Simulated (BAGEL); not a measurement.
# One shape, several levels: CH3FOSi (SMILES CO[Si]F)

We compute a comparison of 4 runs (B3LYP/6-31G*, B3LYP/6-311+G**, PBE0/6-311+G**, RI-MP2/6-311+G**) of CH3FOSi. 

The calculation is run with BAGEL 1.2.2.

## (1) The molecule

CH3FOSi: 7 atoms, total charge 0, spin state singlet. As SMILES, `CO[Si]F`. Geometry: relaxed at PBE0-D4/def2-TZVP. This is one conformer, not always the lowest.

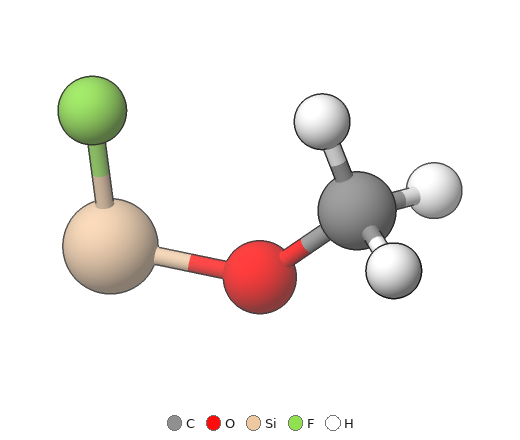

Viewed from a chosen angle; carbon grey, oxygen red, silicon light orange, fluorine green, hydrogen white.

## (2) A single-point energy at B3LYP/6-31G(d) (density fitting with qzvpp-jkfit, spherical functions) (run 1)

calc.json

```json
{ "bagel" : [

{
  "title" : "molecule",
  "basis" : "6-31gs.json",
  "df_basis" : "qzvpp-jkfit",
  "angstrom" : true,
  "geometry" : [
    { "atom" : "C", "xyz" : [      -0.503600,       0.227100,       0.591000 ] },
    { "atom" : "O", "xyz" : [       0.658100,       0.670200,      -0.085400 ] },
    { "atom" : "Si", "xyz" : [       1.551000,       0.028500,      -1.285700 ] },
    { "atom" : "F", "xyz" : [       0.775300,      -1.362500,      -1.591300 ] },
    { "atom" : "H", "xyz" : [      -0.842000,      -0.740100,       0.213800 ] },
    { "atom" : "H", "xyz" : [      -0.282000,       0.142900,       1.656600 ] },
    { "atom" : "H", "xyz" : [      -1.295700,       0.965900,       0.455500 ] }
  ]
},

{ "title" : "ks", "xc_func" : "b3lyp" },

{ "title" : "print", "file" : "orbitals.molden", "orbitals" : true }

]}
```

The basis set 6-31G* is read from a file made from the Basis Set Exchange's data (not shown).

Command:

```
$ BAGEL_NUM_THREADS=1 BAGEL calc.json > calc.out
```

Log:

```text
* using 1 threads per process

  ===============================================================
  ===============================================================

  *** Geometry ***

  { "atom" : "C", "xyz" : [     -0.951666,      0.429157,      1.116828 ] },
  { "atom" : "O", "xyz" : [      1.243629,      1.266494,     -0.161383 ] },
  { "atom" : "Si", "xyz" : [      2.930965,      0.053857,     -2.429621 ] },
  { "atom" : "F", "xyz" : [      1.465105,     -2.574752,     -3.007121 ] },
  { "atom" : "H", "xyz" : [     -1.591149,     -1.398586,      0.404023 ] },
  { "atom" : "H", "xyz" : [     -0.532903,      0.270042,      3.130520 ] },
  { "atom" : "H", "xyz" : [     -2.448518,      1.825286,      0.860770 ] },

  Number of auxiliary basis functions:      411

  Since a DF basis is specified, we compute 2- and 3-index integrals:
    o Being stored without compression. Storage requirement is 0.014 GB

  Number of basis functions:       66
  Number of electrons      :       40

    * METHOD: MOLECULE                             0.16

  *** Kohn-Sham DFT ***

    * Removing 12080 points whose weight is below 1.00e-10
    * Grid points: 92262

  === Nuclear Repulsion ===
   163.0595338348

       - DIIS with orbital gradients will be used.

  === KS iteration (b3lyp / 6-31gs.json) ===
      0       -472.04462291          0.13896084           0.23
      1       -423.41646755          0.18283514           0.22
      2       -466.89999486          0.17577831           0.22
      3       -489.34500061          0.11634956           0.22
      4       -503.14624984          0.05688744           0.21
      5       -504.06419603          0.04063841           0.22
      6       -504.51099189          0.00709768           0.22
      7       -504.52232333          0.00343401           0.22
      8       -504.52458767          0.00182793           0.22
      9       -504.52557690          0.00085390           0.22
     10       -504.52580618          0.00010529           0.22
     11       -504.52580931          0.00005201           0.22
     12       -504.52581020          0.00000600           0.22
     13       -504.52581021          0.00000173           0.23
     14       -504.52581021          0.00000174           0.22
     15       -504.52581021          0.00000024           0.22
     16       -504.52581021          0.00000010           0.22
     17       -504.52581021          0.00000005           0.22
     18       -504.52581021          0.00000000           0.22
    * SCF iteration converged.

    * Permanent dipole moment:
           (    0.468624,    -0.041571,    -0.425059) a.u.

    * METHOD: KS                                   4.59

    * METHOD: PRINT                                0.01

  ===============================================================
```

Run time: 5.1 s. Hardware: 1 thread of Arm Neoverse V1, shared host; peak memory 0.31 GiB.

## (3) The energy at B3LYP/6-311+G(d,p) (density fitting with qzvpp-jkfit) (run 2)

calc.json

```json
{ "bagel": [

{
  "title": "molecule",
  "basis": "6-311+gss.json",
  "df_basis": "qzvpp-jkfit",
  "angstrom": "true",
  "geometry": [
    { "atom": "C", "xyz": [   -0.503600,    0.227100,    0.591000 ] },
    { "atom": "O", "xyz": [    0.658100,    0.670200,   -0.085400 ] },
    { "atom": "Si", "xyz": [    1.551000,    0.028500,   -1.285700 ] },
    { "atom": "F", "xyz": [    0.775300,   -1.362500,   -1.591300 ] },
    { "atom": "H", "xyz": [   -0.842000,   -0.740100,    0.213800 ] },
    { "atom": "H", "xyz": [   -0.282000,    0.142900,    1.656600 ] },
    { "atom": "H", "xyz": [   -1.295700,    0.965900,    0.455500 ] }
  ]
},
{ "title": "ks", "xc_func": "b3lyp" },
{ "title": "print", "file": "orbitals.molden", "orbitals": "true" }

]}
```

The basis set 6-311+G** is read from a file made from the Basis Set Exchange's data (not shown).

Command:

```
$ BAGEL_NUM_THREADS=1 BAGEL calc.json > calc.out
```

Log:

```text
* using 1 threads per process

  ===============================================================
  ===============================================================

  *** Geometry ***

  { "atom" : "C", "xyz" : [     -0.951666,      0.429157,      1.116828 ] },
  { "atom" : "O", "xyz" : [      1.243629,      1.266494,     -0.161383 ] },
  { "atom" : "Si", "xyz" : [      2.930965,      0.053857,     -2.429621 ] },
  { "atom" : "F", "xyz" : [      1.465105,     -2.574752,     -3.007121 ] },
  { "atom" : "H", "xyz" : [     -1.591149,     -1.398586,      0.404023 ] },
  { "atom" : "H", "xyz" : [     -0.532903,      0.270042,      3.130520 ] },
  { "atom" : "H", "xyz" : [     -2.448518,      1.825286,      0.860770 ] },

  Number of auxiliary basis functions:      411

  Since a DF basis is specified, we compute 2- and 3-index integrals:
    o Being stored without compression. Storage requirement is 0.043 GB

  Number of basis functions:      114
  Number of electrons      :       40

    * METHOD: MOLECULE                             0.20

  *** Kohn-Sham DFT ***

    * Removing 12080 points whose weight is below 1.00e-10
    * Grid points: 92262

  === Nuclear Repulsion ===
   163.0595338348

       - DIIS with orbital gradients will be used.

  === KS iteration (b3lyp / 6-311+gss.json) ===
      0       -402.24939628          0.30172636           0.41
      1       -293.46737743          0.20964175           0.40
      2       -369.48053992          0.25410866           0.41
      3       -476.05404033          0.14925297           0.40
      4       -485.53211635          0.12860985           0.39
      5       -503.59973303          0.05013160           0.41
      6       -504.39776846          0.02503400           0.41
      7       -504.53689901          0.01603950           0.41
      8       -504.62886673          0.00233570           0.41
      9       -504.63062499          0.00059815           0.41
     10       -504.63069879          0.00036190           0.41
     11       -504.63074308          0.00006825           0.41
     12       -504.63074508          0.00000705           0.40
     13       -504.63074510          0.00000097           0.41
     14       -504.63074510          0.00000026           0.41
     15       -504.63074510          0.00000010           0.41
     16       -504.63074510          0.00000004           0.39
     17       -504.63074510          0.00000001           0.40
     18       -504.63074510          0.00000001           0.39
    * SCF iteration converged.

    * Permanent dipole moment:
           (    0.376278,    -0.139298,    -0.414451) a.u.

    * METHOD: KS                                   8.20

    * METHOD: PRINT                                0.03

  ===============================================================
```

It took 8.7 s on 1 thread of Arm Neoverse V1, shared host; peak memory 0.48 GiB.

## (4) A single-point energy at PBE0/6-311+G(d,p) (density fitting with qzvpp-jkfit) (run 3)

calc.json

```json
{ "bagel" : [

{
  "title" : "molecule",
  "basis" : "6-311+gss.json",
  "df_basis" : "qzvpp-jkfit",
  "angstrom" : true,
  "geometry" : [
    { "atom" : "C", "xyz" : [   -0.503600,    0.227100,    0.591000 ] },
    { "atom" : "O", "xyz" : [    0.658100,    0.670200,   -0.085400 ] },
    { "atom" : "Si", "xyz" : [    1.551000,    0.028500,   -1.285700 ] },
    { "atom" : "F", "xyz" : [    0.775300,   -1.362500,   -1.591300 ] },
    { "atom" : "H", "xyz" : [   -0.842000,   -0.740100,    0.213800 ] },
    { "atom" : "H", "xyz" : [   -0.282000,    0.142900,    1.656600 ] },
    { "atom" : "H", "xyz" : [   -1.295700,    0.965900,    0.455500 ] }
  ]
},
{ "title" : "ks", "xc_func" : "pbe0" },
{ "title" : "print", "file" : "orbitals.molden", "orbitals" : true }

]}
```

The basis set 6-311+G** is read from a file made from the Basis Set Exchange's data (not shown).

Command:

```
$ BAGEL_NUM_THREADS=1 BAGEL calc.json > calc.out
```

Log:

```text
* using 1 threads per process

  ===============================================================
  ===============================================================

  *** Geometry ***

  { "atom" : "C", "xyz" : [     -0.951666,      0.429157,      1.116828 ] },
  { "atom" : "O", "xyz" : [      1.243629,      1.266494,     -0.161383 ] },
  { "atom" : "Si", "xyz" : [      2.930965,      0.053857,     -2.429621 ] },
  { "atom" : "F", "xyz" : [      1.465105,     -2.574752,     -3.007121 ] },
  { "atom" : "H", "xyz" : [     -1.591149,     -1.398586,      0.404023 ] },
  { "atom" : "H", "xyz" : [     -0.532903,      0.270042,      3.130520 ] },
  { "atom" : "H", "xyz" : [     -2.448518,      1.825286,      0.860770 ] },

  Number of auxiliary basis functions:      411

  Since a DF basis is specified, we compute 2- and 3-index integrals:
    o Being stored without compression. Storage requirement is 0.043 GB

  Number of basis functions:      114
  Number of electrons      :       40

    * METHOD: MOLECULE                             0.20

  *** Kohn-Sham DFT ***

    * Removing 12080 points whose weight is below 1.00e-10
    * Grid points: 92262

  === Nuclear Repulsion ===
   163.0595338348

       - DIIS with orbital gradients will be used.

  === KS iteration (pbe0 / 6-311+gss.json) ===
      0       -401.76472697          0.30151704           0.38
      1       -294.36499464          0.21010831           0.37
      2       -369.86828996          0.25493962           0.37
      3       -475.37553201          0.15202812           0.39
      4       -485.21681753          0.12737555           0.38
      5       -501.45296791          0.06819393           0.38
      6       -503.94636874          0.02722617           0.39
      7       -504.24110728          0.00576400           0.39
      8       -504.24788690          0.00424834           0.38
      9       -504.25347792          0.00150609           0.39
     10       -504.25425214          0.00034216           0.39
     11       -504.25429234          0.00004284           0.39
     12       -504.25429297          0.00001295           0.39
     13       -504.25429302          0.00000576           0.38
     14       -504.25429303          0.00000068           0.39
     15       -504.25429303          0.00000035           0.39
     16       -504.25429303          0.00000027           0.38
     17       -504.25429303          0.00000006           0.39
     18       -504.25429303          0.00000001           0.40
     19       -504.25429303          0.00000000           0.39
    * SCF iteration converged.

    * Permanent dipole moment:
           (    0.397929,    -0.127794,    -0.424832) a.u.

    * METHOD: KS                                   8.20

    * METHOD: PRINT                                0.03

  ===============================================================
```

Run time: 8.7 s. Hardware: 1 thread of Arm Neoverse V1, shared host; peak memory 0.48 GiB.

## (5) The energy at RI-MP2/6-311+G(d,p) (density fitting with qzvpp-jkfit) (run 4)

input.json

```json
{ "bagel" : [

{
  "title" : "molecule",
  "basis" : "6-311+gss.json",
  "df_basis" : "qzvpp-jkfit",
  "angstrom" : true,
  "geometry" : [
    { "atom" : "C", "xyz" : [      -0.503600,       0.227100,       0.591000 ] },
    { "atom" : "O", "xyz" : [       0.658100,       0.670200,      -0.085400 ] },
    { "atom" : "Si", "xyz" : [       1.551000,       0.028500,      -1.285700 ] },
    { "atom" : "F", "xyz" : [       0.775300,      -1.362500,      -1.591300 ] },
    { "atom" : "H", "xyz" : [      -0.842000,      -0.740100,       0.213800 ] },
    { "atom" : "H", "xyz" : [      -0.282000,       0.142900,       1.656600 ] },
    { "atom" : "H", "xyz" : [      -1.295700,       0.965900,       0.455500 ] }
  ]
},

{
  "title" : "hf"
},

{
  "title" : "mp2",
  "ncore" : 8
}

]}
```

The basis set 6-311+G** is read from a file made from the Basis Set Exchange's data (not shown).

Command:

```
$ BAGEL_NUM_THREADS=1 BAGEL input.json > input.out
```

Log:

```text
* using 1 threads per process

  ===============================================================
  ===============================================================

  *** Geometry ***

  { "atom" : "C", "xyz" : [     -0.951666,      0.429157,      1.116828 ] },
  { "atom" : "O", "xyz" : [      1.243629,      1.266494,     -0.161383 ] },
  { "atom" : "Si", "xyz" : [      2.930965,      0.053857,     -2.429621 ] },
  { "atom" : "F", "xyz" : [      1.465105,     -2.574752,     -3.007121 ] },
  { "atom" : "H", "xyz" : [     -1.591149,     -1.398586,      0.404023 ] },
  { "atom" : "H", "xyz" : [     -0.532903,      0.270042,      3.130520 ] },
  { "atom" : "H", "xyz" : [     -2.448518,      1.825286,      0.860770 ] },

  Number of auxiliary basis functions:      411

  Since a DF basis is specified, we compute 2- and 3-index integrals:
    o Being stored without compression. Storage requirement is 0.043 GB

  Number of basis functions:      114
  Number of electrons      :       40

    * METHOD: MOLECULE                             0.20

  *** RHF ***

  === Nuclear Repulsion ===
   163.0595338348

      * DIIS with orbital gradients will be used.

  === RHF iteration (6-311+gss.json) ===
      0       -502.51557252          0.03198580           0.07
      1       -502.73684064          0.02656430           0.07
      2       -502.97604752          0.00212713           0.07
      3       -502.97953864          0.00100446           0.07
      4       -502.98003986          0.00024072           0.07
      5       -502.98009185          0.00008401           0.07
      6       -502.98009842          0.00003164           0.07
      7       -502.98009955          0.00000539           0.07
      8       -502.98009958          0.00000214           0.07
      9       -502.98009958          0.00000101           0.07
     10       -502.98009958          0.00000044           0.07
     11       -502.98009958          0.00000017           0.07
     12       -502.98009958          0.00000008           0.07
     13       -502.98009958          0.00000002           0.07
     14       -502.98009958          0.00000001           0.07
    * SCF iteration converged.

    * Permanent dipole moment:
           (    0.394902,    -0.129151,    -0.423265) a.u.

    * METHOD: HF                                   1.22

  *** RHF ***

  === Nuclear Repulsion ===
   163.0595338348

      * DIIS with orbital gradients will be used.

  === RHF iteration (6-311+gss.json) ===
      0       -502.98009958          0.00000000           0.07
    * SCF iteration converged.

    * Permanent dipole moment:
           (    0.394902,    -0.129151,    -0.423265) a.u.

  === DF-MP2 calculation ===

    * freezing 8 orbitals
    * 3-index integral transformation done
    * assembly done

      MP2 correlation energy:   -0.6388151123      0.06

      MP2 total energy:       -503.6189146944

    * METHOD: MP2                                  0.22

  ===============================================================
```

Wall time 1.8 s (1 thread of Arm Neoverse V1, shared host); peak memory 0.13 GiB.

## (6) Overview of the runs

```
run                                                                 level  frozen core orbitals  energy (Eh)  dipole moment (D)  HOMO energy (eV)  LUMO energy (eV)  wall time
  1  B3LYP/6-31G* (density fitting with qzvpp-jkfit, spherical functions)                     –  -504.525810               1.61             -7.20             -1.36      5.1 s
  2                    B3LYP/6-311+G** (density fitting with qzvpp-jkfit)                     –  -504.630745               1.47             -7.54             -1.81      8.7 s
  3                     PBE0/6-311+G** (density fitting with qzvpp-jkfit)                     –  -504.254293               1.51             -7.73             -1.61      8.7 s
  4                   RI-MP2/6-311+G** (density fitting with qzvpp-jkfit)                     8  -503.618915                  –                 –                 –      1.8 s
```

## (7) Outcome

| quantity | value |
| --- | --- |
| run 4: total energy | -503.61891 Eh |
| run 4: correlation energy (8 core orbitals frozen) | -638.8 mEh |

**Reading.** Over runs 1, 2, 3 the dipole moment (its size) runs from 1.47 D (B3LYP/6-311+G**) to 1.61 D (B3LYP/6-31G*). Over runs 1, 2, 3 the HOMO–LUMO gap runs from 5.73 eV (B3LYP/6-311+G**) to 6.12 eV (PBE0/6-311+G**). Totals of different functionals can't be ranked against each other. All runs together took 24 s, the longest 8.7 s.
